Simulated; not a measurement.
# Random alloy of the monoclinic HfO2-TiO2 line, x = 0.3125 (96 atoms), relaxed: mesh and functional compared

Which bonds does the relaxation leave, and how do the Kohn-Sham gap, forces and pressure change with k-mesh and functional?

Calculated with an electronic-structure code: Kohn-Sham DFT, PBE, PAW (set soft_2), plane waves; cutoff 420 eV, k-mesh 2×2×2, fermi-dirac smearing of 0.025 eV.

**The cell**

The cell holds 96 atoms: 22 Hf, 64 O and 10 Ti. Its edges and angles: a = 10.119 Å, b = 10.218 Å, c = 10.473 Å, α = 90.0°, β = 99.6°, γ = 90.0°. It derives from HfO2 (monoclinic HfO2-TiO2) and TiO2, repeated 2×2×2. Monoclinic HfO2-TiO2: 96 atoms, 10 of 32 Hf sites given to Ti at random, cell and internal coordinates interpolated linearly between the end members (Vegard's rule); not relaxed, displaced by a Gaussian of 0.02 Å. Lattice constants are starting values near those of PBE.

Cell and atoms were relaxed with PBE. The walk converged after 8 steps by the program's count, with a largest force component of 0.0108 eV/Å; it began at an r.m.s. force component of 0.73 eV/Å. The edges went from 10.119, 10.218, 10.473 to 10.157, 10.253, 10.600 Å, and the volume from 11.122 to 11.327 Å³ an atom (+1.8 %).

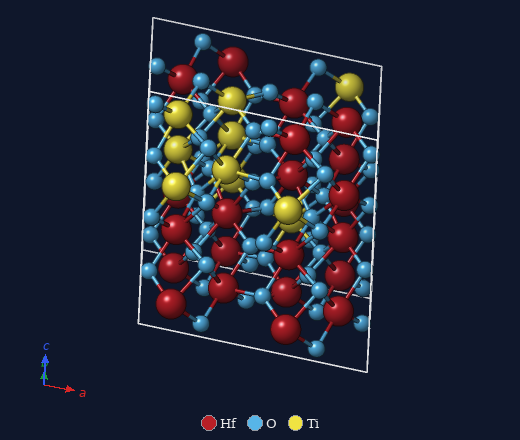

The relaxed cell.

The input of the reference single point:

```yaml
crystal:
  lattice:
    - [10.15737, 0.00494, -0.03527]
    - [0.00499, 10.25319, 0.0243]
    - [-1.78925, 0.0237, 10.44777]
  atoms:
    - { symbol: Hf, position: [0.13771, 0.01872, 0.10741] }
    - { symbol: Hf, position: [0.36103, 0.26954, 0.14317] }
    - { symbol: Hf, position: [0.36112, 0.4782, 0.3978] }
    - { symbol: Hf, position: [0.14519, 0.22472, 0.36404] }
    [... 90 atom lines left out ...]
    - { symbol: O, position: [0.77052, 0.62464, 0.76054] }
    - { symbol: O, position: [0.72646, 0.87561, 0.97675] }
kpoints:
  mp_grid: { grid: [2, 2, 2] }
hamiltonian:
  xc: pbe
scf:
  occupations: { method: fermi_dirac, width: 0.025 }
output:
  forces: true
  stress: true
  populations: true
  dos:
    method: { smearing: { sigma: 0.08 } }
    de: 0.05
    projected: { site_lists: { Hf: [Hf], O: [O], Ti: [Ti] } }
  eigenvalues: true
  write_density: true
  write_potential: true
  volumetric_format: npy
```

**Bonds after relaxation**

Bonds by pair of elements; cutoffs follow the first minimum of g(r), held within bounds set by covalent radii, and pairs that aren't listed don't count as bonded:

```
pair A-B  cutoff (Å)  bonds  mean length (Å)  spread (Å)  shortest (Å)  B about A  A about B
    O-Hf        2.82    154             2.15       0.088          2.01       2.41          7
    O-Ti        2.98     70             2.09       0.174          1.82       1.09          7
```

How many atoms have how many bonded neighbours:

```
element  mean   3   4   7
     Hf     7   0   0  22
      O   3.5  32  32   0
     Ti     7   0   0  10
```

**Levels of theory**

Single points at the relaxed geometry:

```
functional  k-mesh  Kohn-Sham gap (eV)  pressure (GPa)  r.m.s. force component (eV/Å)  SCF cycles   time
       PBE   2×2×2               2.715            0.01                          0.003          11   12 s
       PBE   3×3×3               2.718            0.01                          0.003          11   20 s
       PBE   1×1×1               2.728            0.05                          0.008          11  8.6 s
     HSE06   1×1×1               4.308           -6.34                          0.120          27   60 s
    r2SCAN   2×2×2               3.072           -5.51                          0.047          11   13 s
    PBEsol   2×2×2               2.687           -7.17                          0.043          12   11 s
```

The gap is that between the highest filled and lowest empty Kohn-Sham level on the run's k-points. Cutoffs: 420 eV for PBE, HSE06 and PBEsol; 500 eV for r2SCAN.

**Findings**

The Kohn-Sham gap is 2.71 eV with PBE on the 2×2×2 mesh and 2.72 eV on 3×3×3. On the 1×1×1 mesh HSE06 changes the gap by +1.58 eV against PBE. Carrying that shift over to the 3×3×3 mesh gives 2.72 + 1.58 = 4.30 eV, an estimate that takes the shift to be alike at all k-points. On the reference's mesh the gap changes with r2SCAN by +0.36 eV and PBEsol by -0.03 eV. Against the reference the pressure changes with r2SCAN by -5.5 GPa and PBEsol by -7.2 GPa; a negative change means a smaller volume than PBE would take. The denser mesh moves the energy by -0.0 meV/atom and the pressure by +0.00 GPa.

Limits: All single points share the geometry relaxed with PBE. One random arrangement of the atoms on their sites. Spin–orbit coupling is left out, which matters for the levels of the heavy elements. In some runs the program notes that the exchange threshold is loose for the stress and the SCF threshold is loose for the stress.

Wall times in the study that this comes from, which may hold more runs than are used here (Hf11Ti5O32, 96 atoms), all on 1 × NVIDIA H100 80GB HBM3 with 6 threads of AMD EPYC 7R13 (Zen 3), shared host:

| run | level | k-mesh | cutoff | wall time |
| --- | --- | --- | --- | --- |
| SCF | PBE | 2×2×2 | 420 eV | 6.3 s |
| cell relaxation | PBE | 2×2×2 | 420 eV | 49 s |
| SCF and DOS | PBE | 2×2×2 | 420 eV | 12 s |
| SCF and DOS | PBE | 3×3×3 | 420 eV | 20 s |
| SCF and DOS | PBE | 1×1×1 | 420 eV | 8.6 s |
| SCF and DOS | HSE06 | 1×1×1 | 420 eV | 60 s |
| SCF and DOS | r2SCAN | 2×2×2 | 500 eV | 13 s |
| SCF and DOS | PBEsol | 2×2×2 | 420 eV | 11 s |

[Logs are printed without paths, hosts, clocks, repeated set-up lines and the standing remarks that a program may print on its own settings, such as how far it seeks lower states.]

[Hosts, paths, dates, database ids (printed as entryN), source tags and the programs' standing remarks are cut or masked in the printed files.]
